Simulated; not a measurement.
**WH$_{3}$Cl$_{2}$F: molecular dynamics**

WH$_{3}$Cl$_{2}$F, computed with RKS PBE/def2-SVP.

One setting was made poor on purpose. It belongs to a series of runs on one base structure; here: dynamics from the last frame of an earlier run. Figures and captions count atoms from 1; the log counts them from 0 in places.

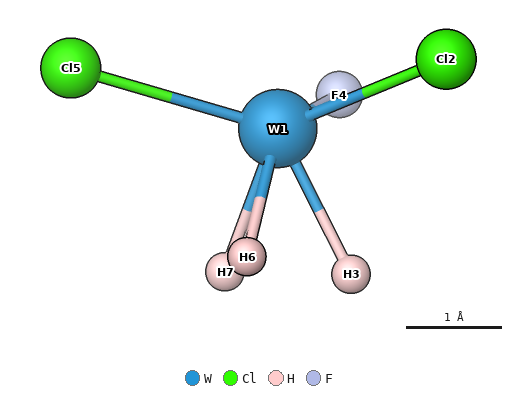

The structure as given in the input (ball-and-stick view, seen at a tilt; atoms are numbered from 1 in the order of the input). Sticks mark near contacts.

### Summary

```csv
quantity,value
outcome,finished
mean temperature over the second half,347 K
trajectory,"40 steps, 120 fs"
ensemble,nvt_nose_hoover
temperature in the input,300.0 K
time step,3.0 fs
potential energy (last step),−29617.2370 eV
mean-field energy (last step),−29617.2370 eV
largest force (length of the vector) (last step),1.273 eV/Å
hardware,"1 thread of Arm Neoverse V1, 24 GiB of memory available, shared host"
wall time,3 min
peak memory,0.14 GiB
```

A deliberately poor setting: time step. So short a trajectory is not equilibrated.

### Input file
```yaml
crystal:
  periodic: [false, false, false]
  atoms:
    - { symbol: W, position_ang: [-0.298166, 0.260148, 0.273025] }
    - { symbol: Cl, position_ang: [0.409115, -0.11906, 2.377681] }
    - { symbol: H, position_ang: [1.243312, -0.258728, -0.288349] }
    - { symbol: F, position_ang: [0.33091, 2.041544, 0.070115] }
    - { symbol: Cl, position_ang: [-2.483008, -0.273267, -0.380214] }
    - { symbol: H, position_ang: [0.05137, -1.360147, -0.280991] }
    - { symbol: H, position_ang: [0.286299, -0.065441, -1.296873] }
basis:
  gaussian: { orbitals: def2-SVP }
hamiltonian:
  xc: pbe
md:
  timestep: 3.0
  n_steps: 40
  ensemble: nvt_nose_hoover
  temperature: 300.0
  initial_velocities: maxwell_boltzmann
  seed: 95382
  nose_hoover: { tau: 100.0, chain_length: 5 }
```

Launch command:
```bash
dft run input.yaml --threads 1 --pin off --max-ram 2048MiB --backend cpu --events-out ev --progress --plain --runs-dir out
```

### Log
```
Engine: dft, aarch64-unknown-linux-gnu
Functional definition: PBE
  parameter kappa = 0.804
  parameter beta = 0.06672455060314922
  exchange = pbe_x(kappa = kappa, mu = beta*pi^2/3)
  correlation = pbe_c(beta = beta)
1019 factors; their error is unknown
mean field evaluation 1: about -29613.7793 eV, gradient 4.0e1 eV
mean field evaluation 2: about -29555.8076 eV, gradient 1.9e2 eV
mean field evaluation 4: about -29616.6012 eV, gradient 1.7e1 eV
mean field evaluation 8: about -29617.2193 eV, gradient 2.1e-1 eV
mean field evaluation 16: about -29617.1518 eV, gradient 1.2e-3 eV
mean field -29617.15177580 eV, -1088.4102525340 hartree, gradient 7.2e-5 eV, S^2 0.000000; 0 other end points of the search recorded, 0 dependent functions left out
the calculation of the forces begins
reference -29617.15183855 eV, -1088.4102548403 hartree; 30, 30 occupied and 67, 67 virtual orbitals, 1019 factors
md step     0: t =     0.00 fs  T =   300.0 K  F+E_penalty+E_count = -29617.15177580 eV  E_kin = 0.193890 eV  conserved = -29616.95788580 eV  (29 SCF iters)
these checks for a lower state are left out or cut short: starts, cluster_reference, orbital_swaps, neighbouring_geometries, increment
1019 factors; their error is unknown
mean field -29617.07822349 eV, -1088.4075495367 hartree, gradient 1.1e-5 eV, S^2 0.000000; 0 other end points of the search recorded, 0 dependent functions left out
[... from here on the field's lines of each further geometry are left out, up to the last ...]
md step     1: t =     3.00 fs  T =   204.5 K  F+E_penalty+E_count = -29617.07822349 eV  E_kin = 0.132158 eV  conserved = -29616.94607540 eV  (40 SCF iters)
md step     2: t =     6.00 fs  T =   306.4 K  F+E_penalty+E_count = -29617.15583455 eV  E_kin = 0.198054 eV  conserved = -29616.95787398 eV  (39 SCF iters)
md step     3: t =     9.00 fs  T =   446.2 K  F+E_penalty+E_count = -29617.25113416 eV  E_kin = 0.288371 eV  conserved = -29616.96295659 eV  (39 SCF iters)
md step     4: t =    12.00 fs  T =   446.2 K  F+E_penalty+E_count = -29617.24987318 eV  E_kin = 0.288400 eV  conserved = -29616.96156808 eV  (39 SCF iters)
md step     5: t =    15.00 fs  T =   340.8 K  F+E_penalty+E_count = -29617.17587734 eV  E_kin = 0.220277 eV  conserved = -29616.95540948 eV  (39 SCF iters)
md step     6: t =    18.00 fs  T =   242.1 K  F+E_penalty+E_count = -29617.10686134 eV  E_kin = 0.156444 eV  conserved = -29616.94996224 eV  (39 SCF iters)
md step     7: t =    21.00 fs  T =   289.6 K  F+E_penalty+E_count = -29617.13958892 eV  E_kin = 0.187188 eV  conserved = -29616.95174636 eV  (32 SCF iters)
md step     8: t =    24.00 fs  T =   423.9 K  F+E_penalty+E_count = -29617.23538746 eV  E_kin = 0.273955 eV  conserved = -29616.96050272 eV  (39 SCF iters)
md step     9: t =    27.00 fs  T =   483.1 K  F+E_penalty+E_count = -29617.27406817 eV  E_kin = 0.312228 eV  conserved = -29616.96035642 eV  (38 SCF iters)
md step    10: t =    30.00 fs  T =   436.5 K  F+E_penalty+E_count = -29617.24689967 eV  E_kin = 0.282121 eV  conserved = -29616.96243198 eV  (37 SCF iters)
md step    11: t =    33.00 fs  T =   285.7 K  F+E_penalty+E_count = -29617.13903540 eV  E_kin = 0.184665 eV  conserved = -29616.95116847 eV  (38 SCF iters)
md step    12: t =    36.00 fs  T =   281.5 K  F+E_penalty+E_count = -29617.13091220 eV  E_kin = 0.181963 eV  conserved = -29616.94506008 eV  (32 SCF iters)
md step    13: t =    39.00 fs  T =   474.4 K  F+E_penalty+E_count = -29617.27703370 eV  E_kin = 0.306628 eV  conserved = -29616.96557307 eV  (37 SCF iters)
md step    14: t =    42.00 fs  T =   559.7 K  F+E_penalty+E_count = -29617.32890934 eV  E_kin = 0.361720 eV  conserved = -29616.96072731 eV  (38 SCF iters)
md step    15: t =    45.00 fs  T =   519.4 K  F+E_penalty+E_count = -29617.30602971 eV  E_kin = 0.335671 eV  conserved = -29616.96167534 eV  (30 SCF iters)
md step    16: t =    48.00 fs  T =   376.9 K  F+E_penalty+E_count = -29617.21014994 eV  E_kin = 0.243588 eV  conserved = -29616.95565360 eV  (38 SCF iters)
md step    17: t =    51.00 fs  T =   289.5 K  F+E_penalty+E_count = -29617.14257887 eV  E_kin = 0.187074 eV  conserved = -29616.94280282 eV  (33 SCF iters)
md step    18: t =    54.00 fs  T =   419.5 K  F+E_penalty+E_count = -29617.24589684 eV  E_kin = 0.271153 eV  conserved = -29616.96007101 eV  (40 SCF iters)
md step    19: t =    57.00 fs  T =   536.4 K  F+E_penalty+E_count = -29617.32401644 eV  E_kin = 0.346676 eV  conserved = -29616.95974070 eV  (39 SCF iters)
md step    20: t =    60.00 fs  T =   566.1 K  F+E_penalty+E_count = -29617.35016937 eV  E_kin = 0.365889 eV  conserved = -29616.96276857 eV  (39 SCF iters)
md step    21: t =    63.00 fs  T =   470.8 K  F+E_penalty+E_count = -29617.29404230 eV  E_kin = 0.304264 eV  conserved = -29616.96402894 eV  (37 SCF iters)
md step    22: t =    66.00 fs  T =   305.2 K  F+E_penalty+E_count = -29617.16910452 eV  E_kin = 0.197226 eV  conserved = -29616.94265558 eV  (38 SCF iters)
md step    23: t =    69.00 fs  T =   382.8 K  F+E_penalty+E_count = -29617.23683815 eV  E_kin = 0.247413 eV  conserved = -29616.95699774 eV  (32 SCF iters)
md step    24: t =    72.00 fs  T =   523.2 K  F+E_penalty+E_count = -29617.34091955 eV  E_kin = 0.338139 eV  conserved = -29616.96587689 eV  (37 SCF iters)
md step    25: t =    75.00 fs  T =   519.1 K  F+E_penalty+E_count = -29617.33868210 eV  E_kin = 0.335498 eV  conserved = -29616.96062498 eV  (40 SCF iters)
md step    26: t =    78.00 fs  T =   414.1 K  F+E_penalty+E_count = -29617.27880440 eV  E_kin = 0.267626 eV  conserved = -29616.96308748 eV  (38 SCF iters)
md step    27: t =    81.00 fs  T =   253.0 K  F+E_penalty+E_count = -29617.16286747 eV  E_kin = 0.163519 eV  conserved = -29616.94708256 eV  (39 SCF iters)
md step    28: t =    84.00 fs  T =   275.0 K  F+E_penalty+E_count = -29617.18890207 eV  E_kin = 0.177736 eV  conserved = -29616.95554113 eV  (32 SCF iters)
md step    29: t =    87.00 fs  T =   381.7 K  F+E_penalty+E_count = -29617.26920394 eV  E_kin = 0.246662 eV  conserved = -29616.96266164 eV  (41 SCF iters)
md step    30: t =    90.00 fs  T =   420.0 K  F+E_penalty+E_count = -29617.29507108 eV  E_kin = 0.271468 eV  conserved = -29616.95831133 eV  (33 SCF iters)
md step    31: t =    93.00 fs  T =   407.9 K  F+E_penalty+E_count = -29617.30271804 eV  E_kin = 0.263601 eV  conserved = -29616.96794410 eV  (38 SCF iters)
md step    32: t =    96.00 fs  T =   275.8 K  F+E_penalty+E_count = -29617.20620969 eV  E_kin = 0.178252 eV  conserved = -29616.95171617 eV  (30 SCF iters)
md step    33: t =    99.00 fs  T =   258.7 K  F+E_penalty+E_count = -29617.20593680 eV  E_kin = 0.167224 eV  conserved = -29616.95843124 eV  (33 SCF iters)
md step    34: t =   102.00 fs  T =   305.5 K  F+E_penalty+E_count = -29617.24686693 eV  E_kin = 0.197434 eV  conserved = -29616.96483743 eV  (37 SCF iters)
md step    35: t =   105.00 fs  T =   280.0 K  F+E_penalty+E_count = -29617.22711179 eV  E_kin = 0.180978 eV  conserved = -29616.95698699 eV  (39 SCF iters)
md step    36: t =   108.00 fs  T =   284.9 K  F+E_penalty+E_count = -29617.24378921 eV  E_kin = 0.184148 eV  conserved = -29616.96604021 eV  (40 SCF iters)
md step    37: t =   111.00 fs  T =   217.7 K  F+E_penalty+E_count = -29617.19707537 eV  E_kin = 0.140667 eV  conserved = -29616.95880404 eV  (40 SCF iters)
md step    38: t =   114.00 fs  T =   203.9 K  F+E_penalty+E_count = -29617.19013146 eV  E_kin = 0.131772 eV  conserved = -29616.95740278 eV  (32 SCF iters)
md step    39: t =   117.00 fs  T =   271.3 K  F+E_penalty+E_count = -29617.24699488 eV  E_kin = 0.175361 eV  conserved = -29616.96691269 eV  (39 SCF iters)
the calculation of the forces begins
reference -29617.23695199 eV, -1088.4133827013 hartree; 30, 30 occupied and 67, 67 virtual orbitals, 1019 factors
1019 factors; their error is unknown
mean field evaluation 384: about -29617.3032 eV, gradient 9.0e-2 eV
mean field -29617.23689110 eV, -1088.4133804637 hartree, gradient 1.2e-5 eV, S^2 0.000000; 1 other end points of the search recorded, 0 dependent functions left out
the calculation of the forces begins
reference -29617.23695199 eV, -1088.4133827013 hartree; 30, 30 occupied and 67, 67 virtual orbitals, 1019 factors
md step    40: t =   120.00 fs  T =   262.2 K  F+E_penalty+E_count = -29617.23689110 eV  E_kin = 0.169431 eV  conserved = -29616.95849416 eV  (31 SCF iters)
```

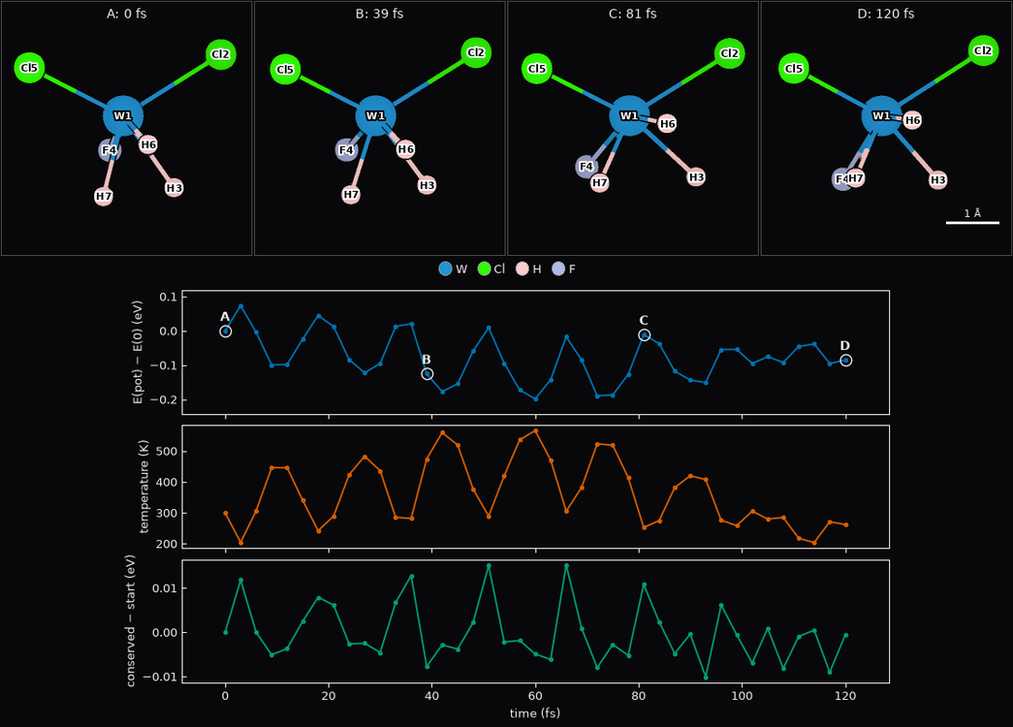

Frames of the molecular dynamics (ball-and-stick, seen at a tilt) above the curves, on which the letters mark them. The trajectory kept here has 41 frames over 120 fs. The temperature starts at 300 K, ranges from 204 to 566 K and averages 347 K over the second half. The potential energy ends 0.085 eV below its first value. The conserved quantity stays within 0.025 eV. After an unweighted best fit of the last frame on the first, the root-mean-square displacement is 0.34 Å.

```
Total energy: -29617.23695199 eV, -1088.4133827013 hartree
Atom 0 at    -0.296292     0.333967     0.323253 Å, force    -0.020912    -0.924456    -0.874337 eV/Å
Atom 1 at     0.383985    -0.448058     2.420691 Å, force    -0.223190     0.497854    -0.408770 eV/Å
Atom 2 at     1.273260    -0.039119    -0.068303 Å, force     0.240286    -0.401977    -0.344518 eV/Å
Atom 3 at     0.154224     1.956388    -0.550841 Å, force     0.072566     0.011856     0.374224 eV/Å
Atom 4 at    -2.358828    -0.281589    -0.366560 Å, force    -0.654543    -0.027552     0.146528 eV/Å
Atom 5 at    -0.082801    -1.304899     0.022571 Å, force     0.288925     0.068164     0.279850 eV/Å
Atom 6 at    -0.104527    -0.335415    -1.270380 Å, force     0.296867     0.776112     0.827022 eV/Å
Dipole moment:    -0.179857     0.100108     0.142604 e Å
```

### Trajectory as extended XYZ (Å, eV, eV/Å), 14 of the 41 frames kept, from step=0 to step=40
```
7
Properties=species:S:1:pos:R:3:forces:R:3 step=0 time_fs=0.0 energy=-29617.15178 temperature=300.0
W    -0.2982    0.2601    0.2730    0.4655  -0.3193  -1.4187
Cl    0.4091   -0.1191    2.3777    0.1654  -0.5570   0.4692
H     1.2433   -0.2587   -0.2883   -0.2215   0.4907   0.8467
F     0.3309    2.0415    0.0701   -0.1949  -0.5617  -0.4653
Cl   -2.4830   -0.2733   -0.3802    0.6585   0.1035   0.1926
H     0.0514   -1.3601   -0.2810   -0.3986   0.5203   0.4067
H     0.2863   -0.0654   -1.2969   -0.4743   0.3236  -0.0313
7
Properties=species:S:1:pos:R:3:forces:R:3 step=3 time_fs=9.0 energy=-29617.25113 temperature=446.2
W    -0.2960    0.2531    0.2678   -0.8422   1.4517   0.2627
Cl    0.4105   -0.1222    2.3961    0.0233  -0.4292   0.0717
H     1.2321   -0.2430   -0.0520    0.7662   0.2524  -0.1790
F     0.2858    2.0583    0.0585   -0.0998  -0.6593  -0.4611
Cl   -2.4709   -0.2463   -0.3727    0.4778  -0.0861  -0.0171
H     0.1487   -1.2748   -0.1971   -0.2978  -0.6731  -0.1052
H     0.1792   -0.0301   -1.3633   -0.0274   0.1437   0.4281
7
Properties=species:S:1:pos:R:3:forces:R:3 step=6 time_fs=18.0 energy=-29617.10686 temperature=242.1
W    -0.2954    0.2504    0.2638   -0.0958   0.9844   2.0542
Cl    0.4122   -0.1348    2.4167   -0.1345  -0.2751  -0.2273
H     1.4458    0.0137    0.1524   -0.8529  -0.3151  -0.6730
F     0.2355    2.0484    0.0285   -0.0621  -0.3450  -0.3759
Cl   -2.4483   -0.2209   -0.3652    0.2177  -0.1706  -0.1487
H     0.0005   -1.4148   -0.1078    0.2936   0.4611  -0.1720
H     0.0966    0.0822   -1.3391    0.6340  -0.3397  -0.4573
7
Properties=species:S:1:pos:R:3:forces:R:3 step=9 time_fs=27.0 energy=-29617.27407 temperature=483.1
W    -0.2958    0.2522    0.2666    0.2530   0.3376   0.6040
Cl    0.4111   -0.1534    2.4319   -0.1346  -0.2015  -0.4770
H     1.3043    0.0199   -0.1036    0.4777  -0.4552   0.0320
F     0.1840    2.0265   -0.0173    0.2004   0.4347  -0.4039
Cl   -2.4218   -0.1997   -0.3614   -0.3859  -0.3803  -0.3408
H     0.0648   -1.3635   -0.1605    0.2194   0.1700  -0.0988
H     0.3343    0.0172   -1.3475   -0.6300   0.0946   0.6844
7
Properties=species:S:1:pos:R:3:forces:R:3 step=12 time_fs=36.0 energy=-29617.13091 temperature=281.5
W    -0.2947    0.2555    0.2735    1.2633  -0.3200   1.1551
Cl    0.4074   -0.1769    2.4377   -0.0104  -0.2717  -0.3332
H     1.2743   -0.1992   -0.2871   -0.0343   0.6309   0.8354
F     0.1402    2.0212   -0.0801    0.2886   0.7270  -0.4435
Cl   -2.4033   -0.1865   -0.3645   -0.6845  -0.3925  -0.3200
H     0.2332   -1.2451   -0.2721   -0.5654  -0.5413   0.2343
H     0.2878   -0.0327   -1.2242   -0.2574   0.1676  -1.1282
7
Properties=species:S:1:pos:R:3:forces:R:3 step=15 time_fs=45.0 energy=-29617.30603 temperature=519.4
W    -0.2889    0.2577    0.2834   -0.0316   0.3297   0.0872
Cl    0.4031   -0.2055    2.4353   -0.0067  -0.1617  -0.3718
H     1.3276   -0.0998   -0.0226    0.0373  -0.1138  -0.4541
F     0.1077    2.0414   -0.1587    0.1470  -0.1021  -0.0754
Cl   -2.3989   -0.1820   -0.3743   -0.4555  -0.3223  -0.1648
H     0.0449   -1.3557   -0.2316   -0.0586   0.4496   0.1588
H    -0.0110    0.0534   -1.4318    0.3681  -0.0795   0.8200
7
Properties=species:S:1:pos:R:3:forces:R:3 step=18 time_fs=54.0 energy=-29617.24590 temperature=419.5
W    -0.2834    0.2622    0.2954   -0.8771   2.1808   0.7415
Cl    0.3991   -0.2380    2.4256    0.0976  -0.2103  -0.1388
H     1.3671   -0.0395   -0.0218   -0.2960  -0.3754  -0.4023
F     0.0820    2.0585   -0.2407    0.0715  -0.7406   0.1222
Cl   -2.4047   -0.1842   -0.3877   -0.1727  -0.1479   0.0269
H    -0.1561   -1.3449   -0.1388    0.6076  -0.3559  -0.3079
H    -0.0392    0.0502   -1.3531    0.5691  -0.3507  -0.0416
7
Properties=species:S:1:pos:R:3:forces:R:3 step=22 time_fs=66.0 energy=-29617.16911 temperature=305.2
W    -0.2801    0.2781    0.3120    0.1754   0.2592  -0.6988
Cl    0.3969   -0.2871    2.4097    0.1293  -0.1752   0.3602
H     1.2443   -0.2851   -0.2882   -0.0876   0.6044   0.9346
F     0.0545    2.0353   -0.3386    0.2594  -0.5438   0.1999
Cl   -2.4169   -0.1928   -0.4036    0.2115  -0.1699   0.2085
H     0.0794   -1.3158   -0.1341   -0.3379  -0.1298   0.3317
H     0.2768   -0.1578   -1.1464   -0.3500   0.1551  -1.3361
7
Properties=species:S:1:pos:R:3:forces:R:3 step=25 time_fs=75.0 energy=-29617.33868 temperature=519.1
W    -0.2781    0.2916    0.3189   -0.9262  -0.5579  -0.9216
Cl    0.3978   -0.3266    2.4045   -0.0289   0.1181   0.3154
H     1.2752   -0.1856    0.0296    0.4899   0.0509  -0.3863
F     0.0456    1.9925   -0.4005    0.3913   0.2855   0.0833
Cl   -2.4214   -0.2034   -0.4107    0.4674  -0.1704   0.2299
H     0.1180   -1.3445    0.0519   -0.2830   0.2079  -0.2002
H     0.1364   -0.1153   -1.3227   -0.1105   0.0659   0.8796
7
Properties=species:S:1:pos:R:3:forces:R:3 step=28 time_fs=84.0 energy=-29617.18890 temperature=275.0
W    -0.2792    0.3032    0.3236   -1.0006   0.0494   0.9102
Cl    0.3984   -0.3634    2.4065   -0.0842   0.1582   0.2052
H     1.4289    0.0258    0.1482   -0.6549  -0.2581  -0.6720
F     0.0525    1.9614   -0.4579    0.3700   0.7250  -0.0414
Cl   -2.4161   -0.2171   -0.4125    0.4770  -0.0723   0.2549
H    -0.0188   -1.3329    0.0905    0.2758  -0.1925  -0.3567
H    -0.0179   -0.0984   -1.2544    0.6169  -0.4097  -0.3002
7
Properties=species:S:1:pos:R:3:forces:R:3 step=31 time_fs=93.0 energy=-29617.30272 temperature=407.9
W    -0.2844    0.3134    0.3297   -0.2277  -0.8640  -1.1992
Cl    0.3974   -0.3953    2.4127   -0.0197   0.2141   0.0247
H     1.2860    0.0271   -0.1931    0.1097  -0.3186   0.2455
F     0.0732    1.9579   -0.5131    0.1671   0.3727   0.3324
Cl   -2.4010   -0.2322   -0.4089    0.2505  -0.0518   0.2208
H    -0.0006   -1.3214   -0.0543    0.1296   0.2337   0.4721
H     0.1603   -0.2491   -1.1824   -0.4094   0.4140  -0.0963
7
Properties=species:S:1:pos:R:3:forces:R:3 step=34 time_fs=102.0 energy=-29617.24687 temperature=305.5
W    -0.2904    0.3207    0.3316    0.7653  -0.2111  -1.8590
Cl    0.3955   -0.4216    2.4192   -0.1342   0.3286  -0.1293
H     1.1769   -0.1478   -0.3537    0.2255   0.3178   0.5351
F     0.1004    1.9686   -0.5533    0.0228  -0.2553   0.6948
Cl   -2.3811   -0.2480   -0.4005   -0.1162  -0.0699   0.2742
H     0.1120   -1.2715    0.0679   -0.1915  -0.2561   0.0062
H     0.1096   -0.1882   -1.2559   -0.5717   0.1460   0.4779
7
Properties=species:S:1:pos:R:3:forces:R:3 step=37 time_fs=111.0 energy=-29617.19708 temperature=217.7
W    -0.2941    0.3271    0.3275    0.3425   0.4234   0.5796
Cl    0.3913   -0.4398    2.4230   -0.1302   0.4215  -0.2612
H     1.2585   -0.1412   -0.1666   -0.2655   0.2035  -0.1090
F     0.1279    1.9701   -0.5654   -0.0156  -0.4185   0.6629
Cl   -2.3643   -0.2647   -0.3866   -0.5008  -0.0377   0.3169
H     0.0729   -1.3130    0.1957   -0.2135   0.1308  -0.5147
H    -0.2205   -0.1119   -1.2313    0.7833  -0.7230  -0.6745
7
Properties=species:S:1:pos:R:3:forces:R:3 step=40 time_fs=120.0 energy=-29617.23689 temperature=262.2
W    -0.2963    0.3340    0.3233   -0.0209  -0.9245  -0.8743
Cl    0.3840   -0.4481    2.4207   -0.2232   0.4979  -0.4088
H     1.2733   -0.0391   -0.0683    0.2403  -0.4020  -0.3445
F     0.1542    1.9564   -0.5508    0.0726   0.0119   0.3742
Cl   -2.3588   -0.2816   -0.3666   -0.6545  -0.0276   0.1465
H    -0.0828   -1.3049    0.0226    0.2889   0.0682   0.2798
H    -0.1045   -0.3354   -1.2704    0.2969   0.7761   0.8270
```
